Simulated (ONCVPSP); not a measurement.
# An ONCV potential for nickel, from input to tests

Aim: build the potential from the settings below, then test how well it stands in for the atom: other configurations, scattering, ghost states and the plane-wave cutoff that it needs.

The numbers are computed with ONCVPSP 4.0.1.1 (patched build) (LDA (Perdew-Wang 92), scalar-relativistic, spin-unpolarised reference atom).

**1. The design**

The settings as typed:

| Property | Result |
| --- | --- |
| element | nickel (Ni, Z = 28) |
| type | optimised norm-conserving Vanderbilt (ONCV) |
| frozen core | [Ne] |
| valence charge | 18 |
| reference configuration | 3s2 3p6 3d8 4s1.75 (charge +0.25) |
| partial waves | 3s+4s: rc 1.45 bohr, ncon 5, nbas 8, qcut 10.6 1/bohr, 2 projectors; 3p: rc 1.10 bohr, ncon 4, nbas 7, qcut 15.9 1/bohr, 2 projectors, debl 3.2 Ha; 3d: rc 1.10 bohr, ncon 4, nbas 9, qcut 16.9 1/bohr, local |
| local potential | the d channel |
| core correction | Teter function fitted to the true core (icmod 2), fcfact 0.6 |

**2. Generation**

The input, Ni.dat:

```
# ATOM AND REFERENCE CONFIGURATION
# atsym  z   nc   nv     iexc    psfile
  Ni 28.00    3    4  -001012      upf
#
#   n    l    f
    1    0    2.00
    2    0    2.00
    2    1    6.00
    3    0    2.00
    3    1    6.00
    3    2    8.00
    4    0    1.75
#
# PSEUDOPOTENTIAL AND OPTIMIZATION
# lmax
    2
#
#   l,   rc,      ep,       ncon, nbas, qcut
    0    1.45    0.00    5    8   10.60
    1    1.10    0.00    4    7   15.90
    2    1.10    0.00    4    9   16.90
#
# LOCAL POTENTIAL
# lloc, lpopt,  rc(5),   dvloc0
    2    5    1.10    0.00
#
# VANDERBILT-KLEINMAN-BYLANDER PROJECTORs
# l, nproj, debl
    0    2    1.50
    1    2    3.20
    2    0    0.90
#
# MODEL CORE CHARGE
# icmod, fcfact, rcfact
    2    0.60    0.85
#
# LOG DERIVATIVE ANALYSIS
# epsh1, epsh2, depsh
   -6.00    5.00    0.04
#
# OUTPUT GRID
# rlmax, drl
    6.00    0.01
#
# TEST CONFIGURATIONS
# ncnf
    4
# nvcnf
#   n    l    f
    4
    3    0    2.00
    3    1    6.00
    3    2    8.00
    4    0    2.00
#
    4
    3    0    2.00
    3    1    6.00
    3    2    8.00
    4    0    1.00
#
    4
    3    0    2.00
    3    1    6.00
    3    2    8.00
    4    0    0.00
#
    4
    3    0    2.00
    3    1    6.00
    3    2    6.00
    4    0    0.00
#
```

Command:

```bash
$ oncvpsp.x < Ni.dat > Ni.out
```

What the program wrote to Ni.out (without the consistency checks and plot data):

```text
ONCVPSP  (Optimized Norm-Conservinng Vanderbilt PSeudopotential)
scalar-relativistic version 4.0.1.1, modified

#   n    l    f        energy (Ha)
    1    0    2.00    -3.0124388E+02
    2    0    2.00    -3.6085510E+01
    2    1    6.00    -3.1099670E+01
    3    0    2.00    -4.1394871E+00
    3    1    6.00    -2.6975035E+00
    3    2    8.00    -4.1415760E-01
    4    0    1.75    -2.8178374E-01

Reference configufation results
  iterations    31
  all-electron total energy (Ha)   -1.51799796D+03

Begin loop to  construct optimized pseudo wave functions
and semi-local pseudopoentials for all angular momenta

Calculating optimized projector #   1

 for l=   0

    Fraction of norm inside rc  0.980699
    Optimizing pswf for qcut=  10.59 a_B^-1,  ecut=  56.04 Ha
    Residual kinetic energy error=  2.68D-07 Ha

    Energy error per electron        Cutoff
         Ha          eV             Ha
         0.01000     0.27211       23.85
         0.00100     0.02721       34.89
         0.00010     0.00272       42.46
         0.00001     0.00027       48.35

Calculating optimized projector #   2

 for l=   0

    Fraction of norm inside rc  0.076614
    Optimizing pswf for qcut=  10.59 a_B^-1,  ecut=  56.04 Ha
    Residual kinetic energy error=  2.51D-07 Ha

    Energy error per electron        Cutoff
         Ha          eV             Ha
         0.01000     0.27211        9.02
         0.00100     0.02721       29.11
         0.00010     0.00272       39.43
         0.00001     0.00027       46.95

   Wellstate for l =  1  n =  5
     eigenvalue =   0.5025
     asymptotic potential =   1.0025
     half-point radius =  5.7820

Calculating optimized projector #   1

 for l=   1

    Fraction of norm inside rc  0.852175
    Optimizing pswf for qcut=  15.92 a_B^-1,  ecut= 126.65 Ha
    Residual kinetic energy error=  3.30D-08 Ha

    Energy error per electron        Cutoff
         Ha          eV             Ha
         0.01000     0.27211       31.55
         0.00100     0.02721       40.45
         0.00010     0.00272       78.27
         0.00001     0.00027       95.87

Calculating optimized projector #   2

 for l=   1

    Fraction of norm inside rc  0.021532
    Optimizing pswf for qcut=  15.92 a_B^-1,  ecut= 126.65 Ha
    Residual kinetic energy error=  1.84D-09 Ha

    Energy error per electron        Cutoff
         Ha          eV             Ha
         0.01000     0.27211       21.34
         0.00100     0.02721       31.03
         0.00010     0.00272       39.97
         0.00001     0.00027       77.46

Calculating optimized projector #   1

 for l=   2

    Fraction of norm inside rc  0.667270
    Optimizing pswf for qcut=  16.90 a_B^-1,  ecut= 142.85 Ha
    Residual kinetic energy error=  1.32D-07 Ha

    Energy error per electron        Cutoff
         Ha          eV             Ha
         0.01000     0.27211       78.23
         0.00100     0.02721       95.12
         0.00010     0.00272      108.70
         0.00001     0.00027      120.20

Construct Vanderbilt / Kleinmman-Bylander projectors

B matrix Hermiticity error, ll=   0
   1   2    4.2927E-04

  Orthonormal projector coefficients  3.5558E+01  9.7458E+00

B matrix Hermiticity error, ll=   1
   1   2   -2.7888E-04

  Orthonormal projector coefficients  1.2703E+01 -5.1706E+00

Model core correction analysis
  based on d2Exc/dn_idn_j

d2excae - all-electron derivatives

   -4.134629D-02   -3.875937D-02   -2.915514D-02   -2.334696D-03
   -3.875949D-02   -3.727871D-02   -2.860326D-02   -2.829487D-03
   -2.915543D-02   -2.860344D-02   -2.605848D-02   -7.264857D-03
   -2.334688D-03   -2.829404D-03   -7.263227D-03   -3.194404D-02

d2excps - pseudofunction derivatives with no core correction

   -4.719635D-02   -4.158521D-02   -3.298474D-02   -2.840747D-03
   -4.158554D-02   -4.000264D-02   -3.257687D-02   -3.005016D-03
   -3.298511D-02   -3.257707D-02   -2.868063D-02   -7.442439D-03
   -2.840846D-03   -3.004937D-03   -7.440814D-03   -3.197931D-02

rms 2nd derivative error    2.806693E-03

amplitude prefactor, scale prefactor
   11.9765    1.1722

d2excps - pseudofunction derivatives with core correction

   -3.854385D-02   -3.748841D-02   -3.023149D-02   -2.257685D-03
   -3.748839D-02   -3.753583D-02   -3.077125D-02   -2.735777D-03
   -3.023164D-02   -3.077142D-02   -2.731631D-02   -7.263689D-03
   -2.257665D-03   -2.735689D-03   -7.262060D-03   -3.193989D-02

rms 2nd derivative error    1.236918E-03

Pseudoatom total energy -169.873098

Diagnostic tests using Vanderbilt-Kleinman-Bylander pseudopotentials
  1 or more projectors used as specified by nproj input data

   l    rcore       rmatch      e in        delta e   norm test  slope test

   0   1.4520967   1.4961855  -4.1394871   0.0000060   1.0001979   1.0001696
   0   1.4520967   1.4961855  -0.2817837   0.0000030   1.0000296   1.0000226

   1   1.1027788   1.1362616  -2.6975035  -0.0000272   1.0002503   1.0002675
   1   1.1027788   1.1362616   0.5024965   0.0000049   1.0002866   1.0002866

   2   1.1027788   1.1362616  -0.4141576  -0.0000030   0.9999992   1.0000095

 Testing for bound ghosts
   n   l    E NL Schr. Eq   E Basis Diag.   E Cutoff

   1   0       -4.139481       -4.139464    125.67
   2   0       -0.281781       -0.213364    125.67

   2   1       -2.697531       -2.697411    183.46

 Testing for highly-localized positive-energy ghosts
       l    <radius>/rc     E Basis Diag.   E Cutoff

       0        0.238922       24.206468    125.67  WARNING - GHOST(+)

Test configuration 0

   n   l     f        eae           eps        diff
   1   0  2.0000 -301.24387542
   2   0  2.0000  -36.08550979
   2   1  6.0000  -31.09966988
   3   0  2.0000   -4.13948714   -4.13948116    5.98D-06
   3   1  6.0000   -2.69750353   -2.69753074   -2.72D-05
   3   2  8.0000   -0.41415760   -0.41416064   -3.03D-06
   4   0  1.7500   -0.28178374   -0.28178072    3.02D-06

    Total energies and differences
      AE_ref= -1.51799796D+03  AE_tst= -1.51799796D+03  dif=  0.00D+00
      PS_ref= -1.69873098D+02  PS_tst= -1.69873098D+02  dif= -1.14D-13
      PSP excitation error=  1.14D-13

Test configuration 1

   n   l     f        eae           eps        diff
   1   0  2.0000 -301.16499621
   2   0  2.0000  -36.00806778
   2   1  6.0000  -31.02210308
   3   0  2.0000   -4.06083458   -4.06088349   -4.89D-05
   3   1  6.0000   -2.61874951   -2.61881797   -6.85D-05
   3   2  8.0000   -0.33590010   -0.33588126    1.88D-05
   4   0  2.0000   -0.21533508   -0.21533588   -7.94D-07

    Total energies and differences
      AE_ref= -1.51799796D+03  AE_tst= -1.51806003D+03  dif= -6.21D-02
      PS_ref= -1.69873098D+02  PS_tst= -1.69935182D+02  dif= -6.21D-02
      PSP excitation error=  1.17D-05

Test configuration 2

   n   l     f        eae           eps        diff
   1   0  2.0000 -301.50453291
   2   0  2.0000  -36.34041251
   2   1  6.0000  -31.35507187
   3   0  2.0000   -4.39856387   -4.39839480    1.69D-04
   3   1  6.0000   -2.95686622   -2.95674459    1.22D-04
   3   2  8.0000   -0.67117590   -0.67126346   -8.76D-05
   4   0  1.0000   -0.49632983   -0.49629705    3.28D-05

    Total energies and differences
      AE_ref= -1.51799796D+03  AE_tst= -1.51770746D+03  dif=  2.91D-01
      PS_ref= -1.69873098D+02  PS_tst= -1.69582569D+02  dif=  2.91D-01
      PSP excitation error= -2.41D-05

Test configuration 3

   n   l     f        eae           eps        diff
   1   0  2.0000 -301.89807023
   2   0  2.0000  -36.72270517
   2   1  6.0000  -31.73833666
   3   0  2.0000   -4.78763583   -4.78730785    3.28D-04
   3   1  6.0000   -3.34620687   -3.34587230    3.35D-04
   3   2  8.0000   -1.05508246   -1.05537410   -2.92D-04

    Total energies and differences
      AE_ref= -1.51799796D+03  AE_tst= -1.51705871D+03  dif=  9.39D-01
      PS_ref= -1.69873098D+02  PS_tst= -1.68933835D+02  dif=  9.39D-01
      PSP excitation error= -1.53D-05

Test configuration 4

   n   l     f        eae           eps        diff
   1   0  2.0000 -303.52689441
   2   0  2.0000  -38.39946203
   2   1  6.0000  -33.41073004
   3   0  2.0000   -6.34069124   -6.35160686   -1.09D-02
   3   1  6.0000   -4.88137573   -4.88663897   -5.26D-03
   3   2  6.0000   -2.52776430   -2.52829905   -5.35D-04

    Total energies and differences
      AE_ref= -1.51799796D+03  AE_tst= -1.51354262D+03  dif=  4.46D+00
      PS_ref= -1.69873098D+02  PS_tst= -1.65415727D+02  dif=  4.46D+00
      PSP excitation error= -2.03D-03
```

It took 4.4 s on 1 thread of Neoverse-N1, shared host.

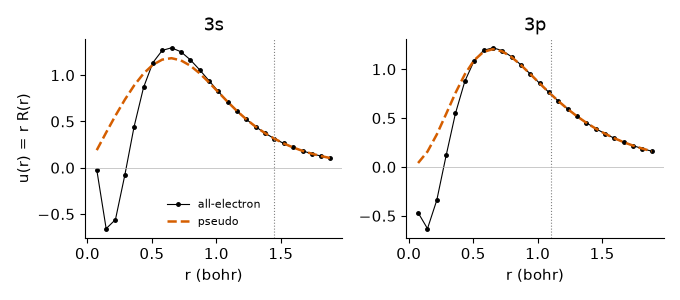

Bound waves of the atom and their pseudo partners (3s, 3p), with the matching radii dotted. The curves join 26 sampled radii, too few to resolve the innermost nodes.

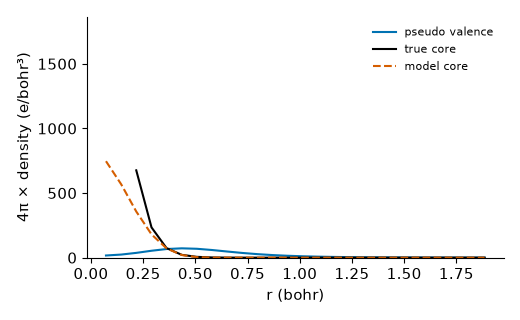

Valence density, true core and model core. The true core is left out near the nucleus, where the program caps it.

**3. The configuration tests of the same run**

Energies count from the reference configuration 3s2 3p6 3d8 4s1.75; the error is all-electron less pseudo.

| valence configuration | charge | ΔE all-electron (eV) | error AE − PS (meV) |
| --- | --- | --- | --- |
| 3s2 3p6 3d8 4s2 | 0 | -1.689 | +0.3 |
| 3s2 3p6 3d8 4s1 | +1 | 7.905 | -0.7 |
| 3s2 3p6 3d8 4s0 | +2 | 25.558 | -0.4 |
| 3s2 3p6 3d6 4s0 | +4 | 121.236 | -55 |

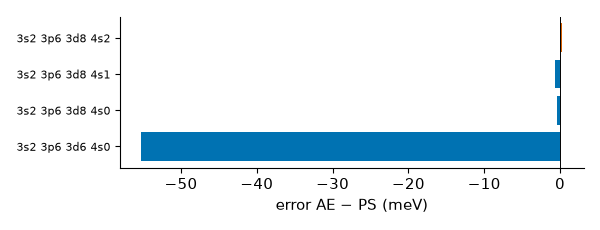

Error of the potential in each test configuration.

**4. Scattering by logarithmic derivatives**

Taken from the files of the generation run. The phase is arctan(r·R′/R) of the radial function R, unwrapped, with energies in Ha. A pole is an energy at which the radial function vanishes at the test radius. The pseudo phase is shifted by a multiple of π to meet the all-electron one at the reference energy. Levels narrower than the energy grid can be missing from the poles. The last column is the largest difference on the grid between −0.5 and +0.5 Ha.

| channel | radius (bohr) | reference (Ha) | poles AE | poles PS | window around the reference with phases within 0.05 rad (Ha) | largest difference near zero (rad) |
| --- | --- | --- | --- | --- | --- | --- |
| s | 1.47 | -0.28 | -3.91 | -3.91 | the whole range | 0.000 |
| p | 1.12 | -2.70 | -1.17 | -1.17 | the whole range | 0.000 |
| d | 1.12 | -0.41 | 1.18 | 1.26 | below 2.9 | 0.005 |

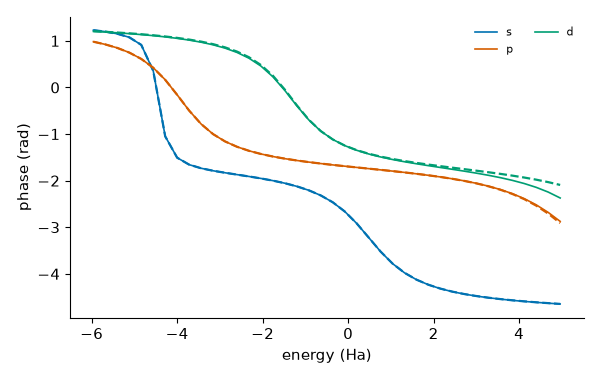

Phases by channel: all-electron solid, pseudo dashed.

**5. Convergence and ghost test**

From the same output: the cutoffs (Ha) at which the residual kinetic energy of the hardest occupied pseudo-wave falls to 1 and 0.1 mHa per electron are 95 Ha and 109 Ha.

The program's own ghost test: no bound ghost flagged; GHOST(+) flagged for s at 658.7 eV.

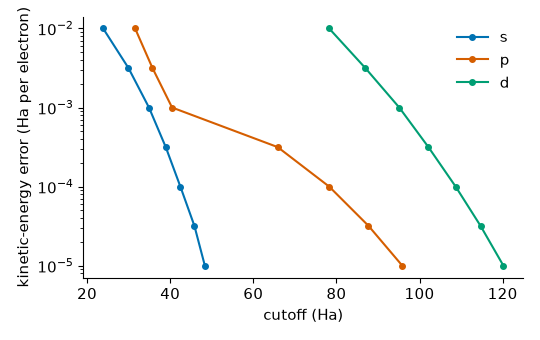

Convergence profile of the first projector's wave in each channel.

**6. What came out**

```
                                                quantity                         value
  cutoffs for 1 and 0.1 mHa per electron, occupied waves              95 Ha and 109 Ha
                                            bound ghosts                    none found
                                          GHOST(+) flags                   s at 659 eV
                            largest test error (AE − PS)  -55 meV, for 3s2 3p6 3d6 4s0
largest phase difference near zero energy, channels read                     0.005 rad
 rms error of d²Exc/dn², without and with the model core             2.81 and 1.24 mHa
```

The worst unpolarised test, 3s2 3p6 3d6 4s0, is off by 55 meV on 121.2 eV; by total energies transferability rates as fair. That test lies far up in energy; among those under 40 eV, nearer to bonding, the largest error is 0.7 meV. It counts as very hard, with 95 Ha needed at the looser tolerance. At the looser tolerance the 3d wave is the slowest; 3p needs 40 Ha. It is free of bound ghosts as far as tested. Near zero energy the phases of the channels with partial waves agree within 0.005 rad. The program also flags highly localised states, GHOST(+) (s). All of this concerns the isolated atom, not yet a solid.
